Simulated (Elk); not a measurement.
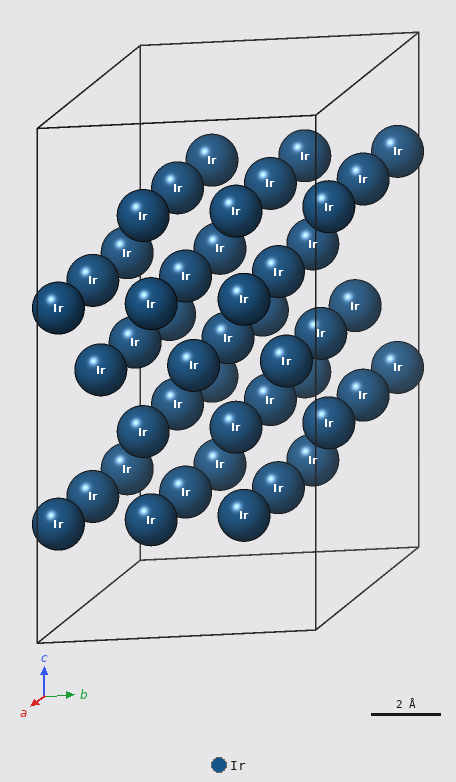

The structure as given in the input (spheres-only view of the 3 × 3 repeat of the cell, with the vacuum cut short, seen slightly off an axis). An atom can appear more than once, as a periodic image.

## Single-point calculation of Ir

The run: single-point calculation of Ir (slab, 5 atoms in the cell). Method and program: DFT, PBE, all-electron APW+lo, core hole, Dirac cores, scalar-relativistic bands, no spin polarisation (Elk 11.2.3 (patched build)).

The run did not end well. It belongs to a series of runs on one base structure; here: hole of 1 electron in 4f of the outer layer.

## Input file (elk.in)
```
tasks
  0

xctype
  20

rgkmax
  7.0

gmaxvr
  12.0

lmaxapw
  8

lmaxo
  6

lmaxi
  3

nrmtscf
  1.5

nempty
  6

epspot
  1e-06

epsengy
  1e-05

maxscl
  120

lradstp
  4

swidth
  0.00367

tshift
  .false.

sppath
  './'

avec
  5.17412347867 -0.00000000006 0.00000000000
  -2.58706173929 4.48092237488 0.00000000000
  0.00000000000 0.00000000000 41.46512651699

atoms
  2
  'Ir_h1.in'
  1
  0.833333333333 0.166666666667 0.298625669017   0.000 0.000 0.000
  'Ir.in'
  4
  0.166666666667 0.833333333333 0.398376723514   0.000 0.000 0.000
  0.500000000000 0.500000000000 0.499999997514   0.000 0.000 0.000
  0.833333333333 0.166666666667 0.601623278839   0.000 0.000 0.000
  0.166666666667 0.833333333333 0.701374331116   0.000 0.000 0.000

ngridk
  13 13 1
```

Hardware: 2 threads of Intel Xeon (Granite Rapids), 32 GiB of memory available, shared host.

Launched with:
```bash
OMP_NUM_THREADS=2 elk
```

## Standard output
```
┌─────────────────────────────────┐
│ Elk code version 11.2.3 started │
└─────────────────────────────────┘

Info(readinput): the functional depends on the density's gradient
 twice the muffin-tin radial points are taken where nrmtscf is not given

┌──────────────────┐
│ Current task : 0 │
└──────────────────┘

Warning(gndstate): failed to reach self-consistency after 120 loops

Warning(gndstate): the lowest level lies among the core levels :   -1.734974911      -1.834188134
 is it the species file's wish, or a core state in the basis a second time?

Warning(gndstate): core states of species 1 leak from the muffin-tin :   0.1701997625E-02

Warning(gndstate): core states of species 2 leak from the muffin-tin :   0.2532758854E-02

┌──────────────────┐
│ Elk code stopped │
└──────────────────┘
```

## INFO.OUT (set-up, first and last loops)
```
┌─────────────────────────┐
│ Elk code version 11.2.3 │
└─────────────────────────┘

All units are atomic (Hartree, Bohr, etc.)

┌─────────────────────────────────────────────────┐
│ Ground-state run starting from atomic densities │
└─────────────────────────────────────────────────┘

Lattice vectors :
   5.174123479     -0.6000000000E-10   0.000000000
  -2.587061739       4.480922375       0.000000000
   0.000000000       0.000000000       41.46512652

Reciprocal lattice vectors :
   1.214347770      0.7011040118      -0.000000000
  0.1626023843E-10   1.402208024      -0.000000000
  -0.000000000      -0.000000000      0.1515293895

Unit cell volume      :    961.3625588
Brillouin zone volume :   0.2580194238

Muffin-tin inner radius fraction :   0.1000000000E-01

Nuclei treated as point charges

Species : 1 (Ir_h1)
 parameters loaded from : Ir_h1.in
 name : iridium
 nuclear charge    :   -77.00000000
 electronic charge :    77.00000000
 atomic mass :    350390.1562
 muffin-tin radius :    2.440000000
 number of radial points in muffin-tin :   1049
 inner part over the whole radius :   0.9824396215E-02
 number on inner part of muffin-tin    :    757
 approximate nuclear radius :   0.1024342351E-03
 number of mesh points to nuclear radius :    412
 atomic positions (lattice), magnetic fields (Cartesian) :
  1 :   0.83333333  0.16666667  0.29862567    0.00000000  0.00000000  0.00000000

Species : 2 (Ir)
 parameters loaded from : Ir.in
 name : iridium
 nuclear charge    :   -77.00000000
 electronic charge :    77.00000000
 atomic mass :    350390.1562
 muffin-tin radius :    2.440000000
 number of radial points in muffin-tin :   1049
 inner part over the whole radius :   0.9824396215E-02
 number on inner part of muffin-tin    :    757
 approximate nuclear radius :   0.1024342351E-03
 number of mesh points to nuclear radius :    412
 atomic positions (lattice), magnetic fields (Cartesian) :
  1 :   0.16666667  0.83333333  0.39837672    0.00000000  0.00000000  0.00000000
  2 :   0.50000000  0.50000000  0.50000000    0.00000000  0.00000000  0.00000000
  3 :   0.83333333  0.16666667  0.60162328    0.00000000  0.00000000  0.00000000
  4 :   0.16666667  0.83333333  0.70137433    0.00000000  0.00000000  0.00000000

Total number of atoms per unit cell :    5
Total muffin-tin volume :    304.2482526
 ratio of muffin-tin to unit cell volume :   0.3164760785

Spin treatment :
 spin-unpolarised

Number of Bravais lattice symmetries :   24
Number of crystal symmetries         :    6
Crystal has no inversion symmetry
Complex Hermitian eigensolver will be used

k-point grid :     13    13     1
k-point offset :    0.000000000       0.000000000       0.000000000
k-point set is reduced with full crystal symmetry group
Total number of k-points :       35

Muffin-tin radius times maximum |G+k| :    7.000000000
 using average radius
Maximum |G+k| for APW functions       :    2.868852459
Maximum (1/2)|G+k|²                   :    4.115157216
Maximum |G| for potential and density :    12.00000000
Constant for pseudocharge density :    7
 order of it for each species :   14  14
 order of it for pair densities of each species (exact exchange by exxq0 0: 14) :   10  10
Radial integration step length :    4

G-vector grid sizes :     20    20   160
Number of G-vectors :    27951

Maximum angular momentum used for
 APW functions            :    8
 outer part of muffin-tin :    6
 inner part of muffin-tin :    3

Total nuclear charge    :   -385.0000000
Total core charge       :    309.0000000
Total valence charge    :    76.00000000
Total excess charge     :    0.000000000
Total electronic charge :    385.0000000

Effective Wigner radius, rₛ :   0.8416133615

Number of empty states         :     30
Total number of valence states :     69
Total number of core states    :    310

Third-order local-orbitals added for an l without core states : T
Total number of local-orbitals :    120

Exchange-correlation functional :     20     0     0
 Perdew-Burke-Ernzerhof, Phys. Rev. Lett. 77, 3865 (1996)
 gradient requirement :    1
 generalised gradient approximation (GGA)

Smearing type :    3
 Fermi-Dirac
Smearing width :   0.3670000000E-02
Effective electronic temperature (K) :    1158.894341

Mixing type :    3
 Broyden mixing, J. Phys. A: Math. Gen. 17, L317 (1984)

Kohn-Sham potential initialised from atomic data

┌──────────────────────────────┐
│ Self-consistent loop started │
└──────────────────────────────┘

┌─────────────────┐
│ Loop number : 1 │
└─────────────────┘

Energies :
 Fermi                       :     0.40787721223408E-01
 sum of occupied eigenvalues :     -54955.456178366
 electron kinetic            :      101754.03153160
 core electron kinetic       :      101039.74969958
 Coulomb                     :     -189298.52207643
 Coulomb potential           :     -154458.97623513
 nuclear-nuclear             :      26175.942395486
 electron-nuclear            :     -276615.11141787
 Hartree                     :      61140.646945955
 Madelung                    :     -112069.03395887
 xc potential                :     -2250.5114748391
 exchange                    :     -1720.5316102477
 correlation                 :     -23.663747704731
 electron entropic           :    -0.57033439957536E-02
 total energy                :     -89288.691606129

Density of states at Fermi energy :    125.4703875
 (states/Hartree/unit cell)

Estimated indirect band gap :   0.2146898030E-02
 from k-point 16 to k-point 35
Estimated direct band gap   :   0.6134561639E-02
 at k-point 1

Charges :
 core                        :    309.0000000
 valence                     :    76.00000000
 interstitial                :    9.484564153
 muffin-tins (core leakage)
  species : 1 (Ir_h1)
   atom 1                    :    75.47680003     (  0.1758302778E-02)
  species : 2 (Ir)
   atom 1                    :    75.11547079     (  0.2682076650E-02)
   atom 2                    :    74.94499544     (  0.2680309494E-02)
   atom 3                    :    74.95426480     (  0.2687935458E-02)
   atom 4                    :    75.02390478     (  0.2611509419E-02)
 total in muffin-tins        :    375.5154358
 total calculated charge     :    384.9804176
 total charge                :    385.0000000
 error                       :   0.1958244423E-01

┌─────────────────┐
│ Loop number : 2 │
└─────────────────┘

Energies :
 Fermi                       :     0.40904026256310E-01
 sum of occupied eigenvalues :     -54955.733306108
 electron kinetic            :      101754.30691240
 core electron kinetic       :      101040.26831087
 Coulomb                     :     -189299.07472416
 Coulomb potential           :     -154447.74908462
 nuclear-nuclear             :      26175.942395486
 electron-nuclear            :     -276627.46257046
 Hartree                     :      61152.445450823
 Madelung                    :     -112075.20018184
 xc potential                :     -2262.2911338821
 exchange                    :     -1720.5505992796
 correlation                 :     -23.663669204526
 electron entropic           :    -0.61032747435127E-02
 total energy                :     -89288.988183519

Density of states at Fermi energy :    134.3508741
 (states/Hartree/unit cell)

Estimated indirect band gap :   0.1264594997E-02
 from k-point 35 to k-point 21
Estimated direct band gap   :   0.4371470552E-02
 at k-point 1

Charges :
 core                        :    309.0000000
 valence                     :    76.00000000
 interstitial                :    9.472838462
 muffin-tins (core leakage)
  species : 1 (Ir_h1)
   atom 1                    :    75.33485542     (  0.1758288013E-02)
  species : 2 (Ir)
   atom 1                    :    75.03942704     (  0.2677006037E-02)
   atom 2                    :    74.98984502     (  0.2673696384E-02)
   atom 3                    :    75.05455205     (  0.2681261908E-02)
   atom 4                    :    75.10848201     (  0.2607368376E-02)
 total in muffin-tins        :    375.5271615
 total calculated charge     :    384.9803812
 total charge                :    385.0000000
 error                       :   0.1961879230E-01

RMS change in Kohn-Sham potential (target) :   0.2186153359     (  0.1000000000E-05)
Absolute change in total energy (target)   :   0.2965773896     (  0.1000000000E-04)

[... loops left out ...]

┌───────────────────┐
│ Loop number : 119 │
└───────────────────┘

Energies :
 Fermi                       :     0.14505194392816
 sum of occupied eigenvalues :     -54928.364160170
 electron kinetic            :      101762.56611498
 core electron kinetic       :      101040.02995568
 Coulomb                     :     -189312.81906825
 Coulomb potential           :     -154077.45202538
 nuclear-nuclear             :      26175.942395486
 electron-nuclear            :     -277026.22012937
 Hartree                     :      61537.458665632
 Madelung                    :     -112274.09305556
 xc potential                :     -2613.4782497694
 exchange                    :     -1721.7642330470
 correlation                 :     -23.664478171120
 electron entropic           :    -0.71546151952988E-02
 total energy                :     -89295.688819102

Density of states at Fermi energy :    161.3010078
 (states/Hartree/unit cell)

Estimated indirect band gap :   0.1239323183E-02
 from k-point 26 to k-point 34
Estimated direct band gap   :   0.4881283786E-02
 at k-point 19

Charges :
 core                        :    309.0000000
 valence                     :    76.00000000
 interstitial                :    8.832262497
 muffin-tins (core leakage)
  species : 1 (Ir_h1)
   atom 1                    :    75.00605235     (  0.1671482357E-02)
  species : 2 (Ir)
   atom 1                    :    74.09809330     (  0.2560757263E-02)
   atom 2                    :    77.08437579     (  0.2349763204E-02)
   atom 3                    :    76.10898984     (  0.2465382218E-02)
   atom 4                    :    73.87022623     (  0.2450293994E-02)
 total in muffin-tins        :    376.1677375
 total calculated charge     :    384.9818750
 total charge                :    385.0000000
 error                       :   0.1812503078E-01

RMS change in Kohn-Sham potential (target) :    1.413485166     (  0.1000000000E-05)
Absolute change in total energy (target)   :    19.37748191     (  0.1000000000E-04)

┌───────────────────┐
│ Loop number : 120 │
└───────────────────┘

Reached self-consistent loops maximum

Energies :
 Fermi                       :     0.14364588123930
 sum of occupied eigenvalues :     -54924.667040181
 electron kinetic            :      101772.39826872
 core electron kinetic       :      101040.41488132
 Coulomb                     :     -189313.37523326
 Coulomb potential           :     -154562.58394831
 nuclear-nuclear             :      26175.942395486
 electron-nuclear            :     -276542.18821983
 Hartree                     :      61052.870591077
 Madelung                    :     -112032.08325911
 xc potential                :     -2134.4813605919
 exchange                    :     -1721.6562109769
 correlation                 :     -23.658601023851
 electron entropic           :    -0.57767661780447E-02
 total energy                :     -89286.297553311

Density of states at Fermi energy :    125.6308524
 (states/Hartree/unit cell)

Estimated indirect band gap :   0.1046873673E-02
 from k-point 3 to k-point 29
Estimated direct band gap   :   0.1170146932E-01
 at k-point 17

Charges :
 core                        :    309.0000000
 valence                     :    76.00000000
 interstitial                :    8.896762798
 muffin-tins (core leakage)
  species : 1 (Ir_h1)
   atom 1                    :    74.78598415     (  0.1701997625E-02)
  species : 2 (Ir)
   atom 1                    :    76.00868269     (  0.2385903429E-02)
   atom 2                    :    73.64886269     (  0.2532758854E-02)
   atom 3                    :    75.47203727     (  0.2435772334E-02)
   atom 4                    :    76.18767041     (  0.2403344754E-02)
 total in muffin-tins        :    376.1032372
 total calculated charge     :    384.9815430
 total charge                :    385.0000000
 error                       :   0.1845703540E-01

┌──────────────────────────────┐
│ Self-consistent loop stopped │
└──────────────────────────────┘

Warning : the lowest level lies among the core levels :   -1.734974911      -1.834188134

Warning : core states of species 1 leak from the muffin-tin :   0.1701997625E-02

Warning : core states of species 2 leak from the muffin-tin :   0.2532758854E-02

Wrote STATE.OUT
```

## File EVALCORE.OUT
```
Species :    1 (Ir_h1), atom :    1
 n =  1, l =  0, k =  1 :   -2793.772926
 n =  2, l =  0, k =  1 :   -488.4039069
 n =  2, l =  1, k =  1 :   -467.7846097
 n =  2, l =  1, k =  2 :   -407.9683218
 n =  3, l =  0, k =  1 :   -114.3318522
 n =  3, l =  1, k =  1 :   -105.1093414
 n =  3, l =  1, k =  2 :   -92.01310970
 n =  3, l =  2, k =  2 :   -76.64043599
 n =  3, l =  2, k =  3 :   -73.81187793
 n =  4, l =  0, k =  1 :   -24.42079689
 n =  4, l =  1, k =  1 :   -20.52916484
 n =  4, l =  1, k =  2 :   -17.41125571
 n =  4, l =  2, k =  2 :   -11.03697693
 n =  4, l =  2, k =  3 :   -10.45538216
 n =  4, l =  3, k =  3 :   -2.341310719
 n =  4, l =  3, k =  4 :   -2.222672770
 n =  5, l =  0, k =  1 :   -3.349742295

Species :    2 (Ir), atom :    1
 n =  1, l =  0, k =  1 :   -2793.492448
 n =  2, l =  0, k =  1 :   -488.0848967
 n =  2, l =  1, k =  1 :   -467.4759327
 n =  2, l =  1, k =  2 :   -407.6531244
 n =  3, l =  0, k =  1 :   -113.9427421
 n =  3, l =  1, k =  1 :   -104.7239219
 n =  3, l =  1, k =  2 :   -91.62427007
 n =  3, l =  2, k =  2 :   -76.25991277
 n =  3, l =  2, k =  3 :   -73.42953602
 n =  4, l =  0, k =  1 :   -24.09052596
 n =  4, l =  1, k =  1 :   -20.20238663
 n =  4, l =  1, k =  2 :   -17.10382013
 n =  4, l =  2, k =  2 :   -10.73787611
 n =  4, l =  2, k =  3 :   -10.16267553
 n =  4, l =  3, k =  3 :   -2.066603291
 n =  4, l =  3, k =  4 :   -1.951785187
 n =  5, l =  0, k =  1 :   -3.304384382

Species :    2 (Ir), atom :    2
 n =  1, l =  0, k =  1 :   -2793.354500
 n =  2, l =  0, k =  1 :   -487.9490111
 n =  2, l =  1, k =  1 :   -467.3394797
 n =  2, l =  1, k =  2 :   -407.5170315
 n =  3, l =  0, k =  1 :   -113.8123261
 n =  3, l =  1, k =  1 :   -104.5930878
 n =  3, l =  1, k =  2 :   -91.49407566
 n =  3, l =  2, k =  2 :   -76.12861253
 n =  3, l =  2, k =  3 :   -73.29844445
 n =  4, l =  0, k =  1 :   -23.96909430
 n =  4, l =  1, k =  1 :   -20.08105170
 n =  4, l =  1, k =  2 :   -16.98364155
 n =  4, l =  2, k =  2 :   -10.61802949
 n =  4, l =  2, k =  3 :   -10.04321070
 n =  4, l =  3, k =  3 :   -1.948745012
 n =  4, l =  3, k =  4 :   -1.834188134
 n =  5, l =  0, k =  1 :   -3.201443157

Species :    2 (Ir), atom :    3
 n =  1, l =  0, k =  1 :   -2793.451348
 n =  2, l =  0, k =  1 :   -488.0445042
 n =  2, l =  1, k =  1 :   -467.4353553
 n =  2, l =  1, k =  2 :   -407.6126647
 n =  3, l =  0, k =  1 :   -113.9040131
 n =  3, l =  1, k =  1 :   -104.6850672
 n =  3, l =  1, k =  2 :   -91.58560500
 n =  3, l =  2, k =  2 :   -76.22092240
 n =  3, l =  2, k =  3 :   -73.39060807
 n =  4, l =  0, k =  1 :   -24.05440948
 n =  4, l =  1, k =  1 :   -20.16629899
 n =  4, l =  1, k =  2 :   -17.06807224
 n =  4, l =  2, k =  2 :   -10.70223232
 n =  4, l =  2, k =  3 :   -10.12714539
 n =  4, l =  3, k =  3 :   -2.031583168
 n =  4, l =  3, k =  4 :   -1.916844709
 n =  5, l =  0, k =  1 :   -3.274061466

Species :    2 (Ir), atom :    4
 n =  1, l =  0, k =  1 :   -2793.465602
 n =  2, l =  0, k =  1 :   -488.0581545
 n =  2, l =  1, k =  1 :   -467.4490954
 n =  2, l =  1, k =  2 :   -407.6263453
 n =  3, l =  0, k =  1 :   -113.9176644
 n =  3, l =  1, k =  1 :   -104.6987154
 n =  3, l =  1, k =  2 :   -91.59927318
 n =  3, l =  2, k =  2 :   -76.23452538
 n =  3, l =  2, k =  3 :   -73.40421624
 n =  4, l =  0, k =  1 :   -24.06859791
 n =  4, l =  1, k =  1 :   -20.18049213
 n =  4, l =  1, k =  2 :   -17.08232640
 n =  4, l =  2, k =  2 :   -10.71647405
 n =  4, l =  2, k =  3 :   -10.14140127
 n =  4, l =  3, k =  3 :   -2.045776469
 n =  4, l =  3, k =  4 :   -1.931040811
 n =  5, l =  0, k =  1 :   -3.287954191
```

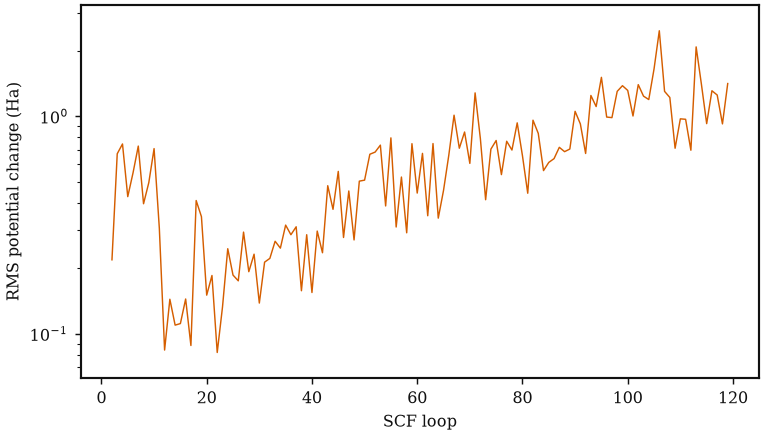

Convergence of the self-consistent field: RMS potential change against the SCF loop. The residual ends far above where it began (0.2 at the start, 1.5 at the end), so the iteration has run away.

## Outcome

| quantity | value |
| --- | --- |
| outcome | not converged |
| total energy | −89286.297553 hartree |
| Fermi energy | 0.143646 hartree |
| gap on the k-point mesh | none (states at the Fermi level) |
| wall time | 5.6 min (CPU time 11 min) |
| peak memory | 0.13 GiB |

The run did not converge. Its last values are not results. Warnings of the run: failed to reach self-consistency after 120 loops; the lowest level lies among the core levels :   -1.734974911      -1.834188134 is it the species file's wish, or a core state in the basis a second time?; core states of species 1 leak from the muffin-tin; core states of species 2 leak from the muffin-tin.
